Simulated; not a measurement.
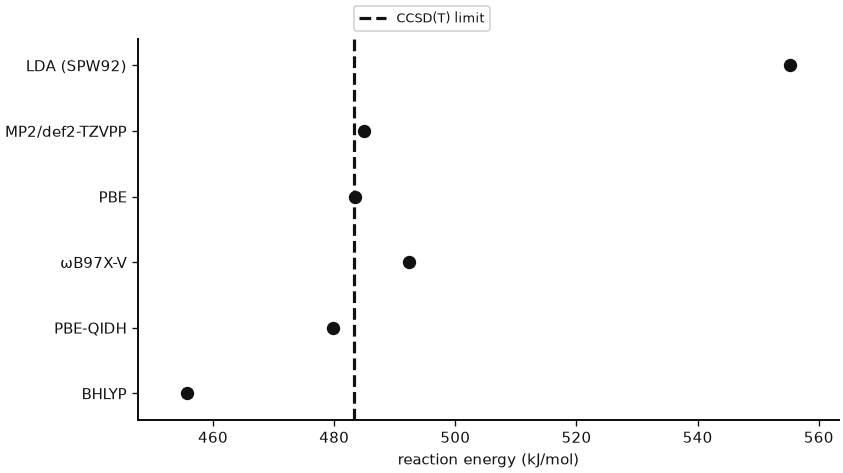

Electronic reaction energy of CH₈FNSi₂ (C[SiH2]N[SiH2]F) → CH₂ ([CH2]) [triplet] + Si₂NH₆F (F[SiH2]N[SiH3]) (SMILES in brackets) at several levels (functionals in def2-TZVPP unless a basis is named), isolated molecules at PBE0-D4 triple-zeta geometries, minima by their frequencies, no zero-point or thermal terms. The line is frozen-core CCSD(T) at the basis limit (MP2 extrapolated from triple and quadruple zeta, plus CCSD(T) less MP2 in a smaller set). PBE-QIDH holds a correlation term that converges slowly with the basis, so part of the distance to the limit is basis error. No dispersion term is added to PBE, PBE-QIDH and BHLYP. The distance of MP2/def2-TZVPP to the limit includes basis error. The limit lies 12.8 kJ/mol from CCSD(T)/def2-TZVPP, so the line itself is uncertain by a part of that.

### What do zero-point energy and temperature add?

Zero-point change −30.5 kJ/mol; at 298.15 K and 1 bar the CCSD(T) limit plus thermal terms gives an enthalpy of reaction of 458.5 and a free energy of 411.9 kJ/mol (harmonic PBE0-D4 modes, ideal gas).

### Give the values.

```
         level  kJ/mol  less CCSD(T) limit
   LDA (SPW92)   555.3                72.0
MP2/def2-TZVPP   485.0                 1.7
           PBE   483.5                 0.2
       ωB97X-V   492.3                 9.0
      PBE-QIDH   479.8                −3.5
         BHLYP   455.6               −27.6
 CCSD(T) limit   483.3                 0.0
```

Known limits of this run: one conformer of each flexible molecule; other spin states of the triplet species weren't compared here.
